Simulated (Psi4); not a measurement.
**Run report: SnH₄, excited-state calculation**

- system: SnH₄
- method: TDA (B3LYP)/def2-SV(P), RKS, core potentials def2 (Psi4 1.11)

The geometry comes from this level: GFN2-xTB.

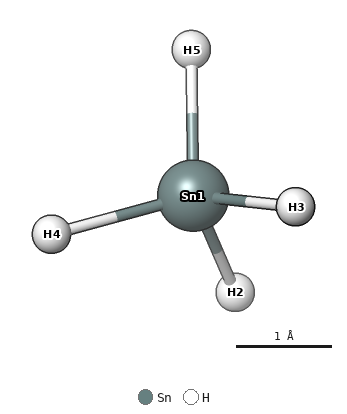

Fig. 1: The structure as given in the input (ball-and-stick view, seen at a tilt; atoms are numbered from 1 in the order of the input). Sticks mark near contacts.

### The input (job.py)
```python
import psi4

psi4.set_memory(1600000000)
psi4.set_num_threads(1)
psi4.set_output_file('output.dat', False)

mol = psi4.geometry("""
0 1
Sn    -0.000990    -0.000230    -0.000480
H      0.011990    -0.018470     1.638220
H      1.540690     0.010760    -0.554870
H     -0.779740     1.342080    -0.527140
H     -0.771950    -1.334140    -0.555740
symmetry c1
""")

psi4.set_options({
    'basis': 'def2-SV(P)',
    'reference': 'rks',
    'puream': True,
    'scf_type': 'pk',
    'dft_radial_points': 99,
    'dft_spherical_points': 590,
    'save_jk': True,
})

from psi4.driver.procrouting.response.scf_response import tdscf_excitations
e, wfn = psi4.energy('b3lyp', molecule=mol, return_wfn=True)
states = tdscf_excitations(wfn, states=4, tda=True)
for k, s in enumerate(states, 1):
    print(f"root {k}: {s['EXCITATION ENERGY'] * 27.211386:.4f} eV  f = {s['OSCILLATOR STRENGTH (LEN)']:.4f}  {s['SYMMETRY']}")
print('E =', round(e, 9))
```

Hardware: 1 thread of Intel Xeon (Sapphire Rapids), 16 GiB of memory available, shared host.

Command:
```bash
python job.py
```

### Log
```
Psi4 1.11 release

   => Loading Basis Set <=

    Name: DEF2-SV(P)
    Role: ORBITAL
    Keyword: BASIS

    !!!  WARNING: ECP capability is in beta. Please check occupations closely.  !!!

         ---------------------------------------------------------
                                   SCF
                              RKS Reference
                        1 Threads,   1525 MiB Core
         ---------------------------------------------------------

  ==> Geometry <==

    Molecular point group: c1
    Full point group: C1

    Geometry (in Angstrom), charge = 0, multiplicity = 1:

       Center              X                  Y                   Z               Mass
    ------------   -----------------  -----------------  -----------------  -----------------
         SN          -0.000040253312    -0.000009351780    -0.000019435437   119.902201630000
         H            0.012939746688    -0.018249351780     1.638680564563     1.007825032230
         H            1.541639746688     0.010980648220    -0.554409435437     1.007825032230
         H           -0.778790253312     1.342300648220    -0.526679435437     1.007825032230
         H           -0.771000253312    -1.333919351780    -0.555279435437     1.007825032230

  Running in c1 symmetry.

  Rotational constants: A =      2.33826  B =      2.33704  C =      2.33461 [cm^-1]
  Rotational constants: A =  70099.12594  B =  70062.71890  C =  69989.89717 [MHz]
  Nuclear repulsion =   29.608922089692939

  Charge       = 0
  Multiplicity = 1
  Electrons    = 26
  Nalpha       = 13
  Nbeta        = 13

  ==> Algorithm <==

  SCF Algorithm Type is PK.
  DIIS enabled.
  MOM disabled.
  Fractional occupation disabled.
  Guess Type is SAD.
  Energy threshold   = 1.00e-06
  Density threshold  = 1.00e-06
  Integral threshold = 1.00e-12

  ==> Primary Basis <==

  Basis Set: DEF2-SV(P)
    Blend: DEF2-SV(P)
    Number of shells: 18
    Number of basis functions: 34
    Number of Cartesian functions: 36
    Spherical Harmonics?: true
    Max angular momentum: 2

  Core potential: DEF2-SV(P)
    Number of shells: 4
    Number of ECP primitives: 18
    Number of ECP core electrons: 28
    Max angular momentum: 3

  ==> DFT Potential <==

   => LibXC <=

    Version 7.1.2

   => Composite Functional: B3LYP <=

    B3LYP Hyb-GGA Exchange-Correlation Functional

    Deriv               =              1
    GGA                 =           TRUE
    Meta                =          FALSE

    Exchange Hybrid     =           TRUE
    MP2 Hybrid          =          FALSE

   => Exchange Functionals <=

    0.0800   Slater exchange
    0.7200         Becke 88

   => Exact (HF) Exchange <=

    0.2000               HF

   => Correlation Functionals <=

    0.1900   Vosko, Wilk & Nusair (VWN5_RPA)
    0.8100   Lee, Yang & Parr

   => LibXC Density Thresholds  <==

    XC_HYB_GGA_XC_B3LYP:  1.00E-15

   => Molecular Quadrature <=

    Radial Scheme          =       TREUTLER
    Pruning Scheme         =           NONE
    Nuclear Scheme         =       TREUTLER

    Blocking Scheme        =         OCTREE
    BS radius alpha        =              1
    Pruning alpha          =              1
    Radial Points          =             99
    Spherical Points       =            590
    Total Points           =         278393
    Total Blocks           =           2068
    Max Points             =            256
    Max Functions          =             34
    Weights Tolerance      =       1.00E-15

  ==> Integral Setup <==

  Using in-core PK algorithm.
   Calculation information:
      Number of atoms:                   5
      Number of AO shells:              18
      Number of primitives:             39
      Number of atomic orbitals:        36
      Number of basis functions:        34

      Integral cutoff                 1.00e-12
      Number of threads:                 1

  Performing in-core PK
  Using 354620 doubles for integral storage.
  We computed 14706 shell quartets total.
  Whereas there are 14706 unique shell quartets.

  ==> DiskJK: Disk-Based J/K Matrices <==

    J tasked:                  Yes
    K tasked:                  Yes
    wK tasked:                  No
    Memory [MiB]:              870
    Schwarz Cutoff:          1E-12

  Cached 100.0% of DFT collocation blocks in 0.267 [GiB].

  Minimum eigenvalue in the overlap matrix is 1.7659719975E-02.
  Reciprocal condition number of the overlap matrix is 4.2898923643E-03.
    Using symmetric orthogonalization.

  ==> Pre-Iterations <==

  SCF Guess: Superposition of Atomic Densities via on-the-fly atomic UHF (no occupation information).

   -------------------------
    Irrep   Nso     Nmo
   -------------------------
     A         34      34
   -------------------------
    Total      34      34
   -------------------------

  ==> Iterations <==

                        Total Energy        Delta E     RMS |[F,P]|

   @RKS iter SAD:  -215.38226381568836   -2.15382e+02   0.00000e+00
   @RKS iter   1:  -216.66780207581493   -1.28554e+00   7.82740e-03 DIIS/ADIIS
   @RKS iter   2:  -216.69869970532432   -3.08976e-02   6.39443e-03 DIIS/ADIIS
   @RKS iter   3:  -216.71955951606154   -2.08598e-02   3.93049e-04 DIIS/ADIIS
   @RKS iter   4:  -216.71965875530063   -9.92392e-05   1.83237e-05 DIIS
   @RKS iter   5:  -216.71965903502439   -2.79724e-07   7.74998e-06 DIIS
   @RKS iter   6:  -216.71965908882808   -5.38037e-08   1.30318e-06 DIIS
   @RKS iter   7:  -216.71965909075982   -1.93174e-09   2.16441e-08 DIIS
  Energy and wave function converged.

  ==> Post-Iterations <==

   Electrons on quadrature grid:
      Ntotal   =   26.0000000702 ; deviation = 7.024e-08

    Orbital Energies [Eh]
    ---------------------

    Doubly Occupied:

       1A     -5.095991     2A     -3.436806     3A     -3.436802
       4A     -3.436798     5A     -1.023521     6A     -1.023511
       7A     -1.023488     8A     -1.016824     9A     -1.016821
      10A     -0.535812    11A     -0.332341    12A     -0.332231
      13A     -0.331999

    Virtual:

      14A      0.036805    15A      0.037061    16A      0.037142
      17A      0.056324    18A      0.176011    19A      0.212030
      20A      0.212042    21A      0.212110    22A      0.318212
      23A      0.318243    24A      0.444659    25A      0.444869
      26A      0.444906    27A      0.593815    28A      0.787825
      29A      0.788247    30A      0.788383    31A     14.628826
      32A     14.629318    33A     14.629873    34A     51.523458

    Final Occupation by Irrep:
              A
    DOCC [    13 ]
    NA   [    13 ]
    NB   [    13 ]

  @RKS Final Energy:  -216.71965909075982

   => Energetics <=

    Nuclear Repulsion Energy =             29.6089220896929390
    One-Electron Energy =                -437.3552499739678296
    Two-Electron Energy =                 206.9365019447478176
    DFT Exchange-Correlation Energy =     -15.9098331512327622
    Empirical Dispersion Energy =           0.0000000000000000
    VV10 Nonlocal Energy =                  0.0000000000000000
    Total Energy =                       -216.7196590907598193

Computation Completed

Properties will be evaluated at   0.000000,   0.000000,   0.000000 [a0]

Properties computed using the SCF density matrix

 Multipole Moments:

 ------------------------------------------------------------------------------------
     Multipole            Electronic (a.u.)      Nuclear  (a.u.)        Total (a.u.)
 ------------------------------------------------------------------------------------

 L = 1.  Multiply by 2.5417464519 to convert [e a0] to [Debye]
 Dipole X            :         -0.0094812            0.0073764           -0.0021048
 Dipole Y            :         -0.0024659            0.0017137           -0.0007522
 Dipole Z            :         -0.0047379            0.0035615           -0.0011764
 Magnitude           :                                                    0.0025259

 ------------------------------------------------------------------------------------

	total time  =          3 seconds =       0.05 minutes

******************************************************************************************
**********                               WARNING                                **********
**********       The names of excited state variables changed between 1.5       **********
**********     and 1.6. For a quick solution, remove the symmetry specifier     **********
**********   from the variable name. For full details, see 'Notes on Psivars'   **********
**********                        in the documentation.                         **********
******************************************************************************************

         ---------------------------------------------------------
                         TDSCF excitation energies
         ---------------------------------------------------------

  ==> Options <==

     Residual threshold  : 1.0000e-04
     Initial guess       : denominators
     Reference           : RHF
     Solver type         : TDA (Davidson)

  ==> Requested Excitations <==

      4 singlet states with A symmetry

  ==> Seeking the lowest 4 singlet states with A symmetry

                         Generalized Davidson Solver

  ==> Options <==

    Max number of iterations        = 60
    Eigenvector tolerance           = 1.0000e-04
    Max number of expansion vectors = 800

  => Iterations <=
                           Max[D[value]]     Max[|R|]   # vectors
  DavidsonSolver iter   1:   3.33647e-01  1.76189e-02     16
  DavidsonSolver iter   2:   4.76642e-04  7.77316e-04     20
  DavidsonSolver iter   3:   8.33139e-07  9.50139e-05     24      Converged

******************************************************************************************
**********                               WARNING                                **********
**********  Length-gauge rotatory strengths are **NOT** gauge-origin invariant  **********
******************************************************************************************

                                    Excitation Energy         Total Energy        Oscillator Strength             Rotatory Strength
     #   Sym: GS->ES (Trans)        au              eV              au          au (length)    au (velocity)    au (length)    au (velocity)
    ---- -------------------- --------------- --------------- --------------- --------------- --------------- --------------- ---------------
     1        A->A (1 A)       0.32447         8.82922        -216.39519       0.0000          0.0000         -0.0001         -0.0000
     2        A->A (1 A)       0.32456         8.83170        -216.39510       0.0000          0.0000          0.0001          0.0000
     3        A->A (1 A)       0.32480         8.83827        -216.39486       0.0000          0.0000         -0.0000         -0.0000
     4        A->A (1 A)       0.33317         9.06601        -216.38649       0.0000          0.0000         -0.0000         -0.0000

Contributing excitations
Only contributions with abs(coeff) > 1.00e-01 will be printed:

Excited State    1 (1 A):   0.32447 au   140.42 nm f = 0.0000
  Sums of squares: Xssq =  1.000000e+00
     12a  ->  14a     0.701579 (49.221%)
     13a  ->  15a     0.705463 (49.768%)

Excited State    2 (1 A):   0.32456 au   140.39 nm f = 0.0000
  Sums of squares: Xssq =  1.000000e+00
     11a  ->  14a     0.702066 (49.290%)
     13a  ->  16a     0.704431 (49.622%)

Excited State    3 (1 A):   0.32480 au   140.28 nm f = 0.0000
  Sums of squares: Xssq =  1.000000e+00
     11a  ->  15a    -0.694569 (48.243%)
     11a  ->  16a    -0.122819 ( 1.508%)
     12a  ->  15a    -0.126425 ( 1.598%)
     12a  ->  16a     0.696406 (48.498%)

Excited State    4 (1 A):   0.33317 au   136.76 nm f = 0.0000
  Sums of squares: Xssq =  1.000000e+00
     11a  ->  14a     0.598671 (35.841%)
     12a  ->  14a    -0.265275 ( 7.037%)
     12a  ->  15a     0.229121 ( 5.250%)
     13a  ->  14a     0.312559 ( 9.769%)
     13a  ->  15a     0.361099 (13.039%)
     13a  ->  16a    -0.529485 (28.035%)

******************************************************************************************
**********                               WARNING                                **********
**********       The names of excited state variables changed between 1.5       **********
**********     and 1.6. For a quick solution, remove the symmetry specifier     **********
**********   from the variable name. For full details, see 'Notes on Psivars'   **********
**********                        in the documentation.                         **********
******************************************************************************************
```

### Standard output
```
root 1: 8.8292 eV  f = 0.0000  A
root 2: 8.8317 eV  f = 0.0000  A
root 3: 8.8383 eV  f = 0.0000  A
root 4: 9.0660 eV  f = 0.0000  A
E = -216.719659091
```

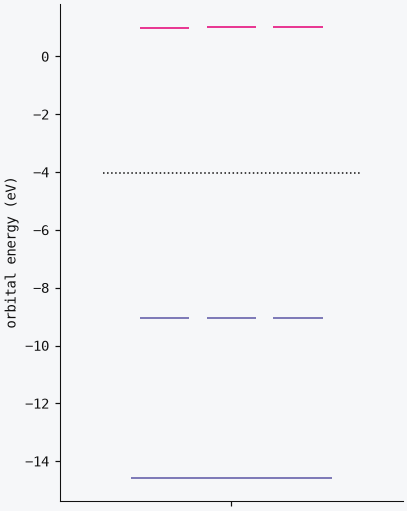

Fig. 2: Orbital energies near the frontier; the dotted line parts filled from empty levels, and levels within 0.02 eV of each other stand side by side. Highest filled −9.03 eV, lowest empty 1.00 eV, 10.03 eV apart.

### Key numbers

| quantity | value |
| --- | --- |
| outcome | converged |
| total energy | −216.719659 hartree |
| basis functions | 34 |
| HOMO | −9.03 eV |
| LUMO | 1.00 eV |
| dipole moment | 0.01 D |
| lowest excitation | 8.83 eV |
| wall time | 9.3 s |
| peak memory | 0.51 GiB |
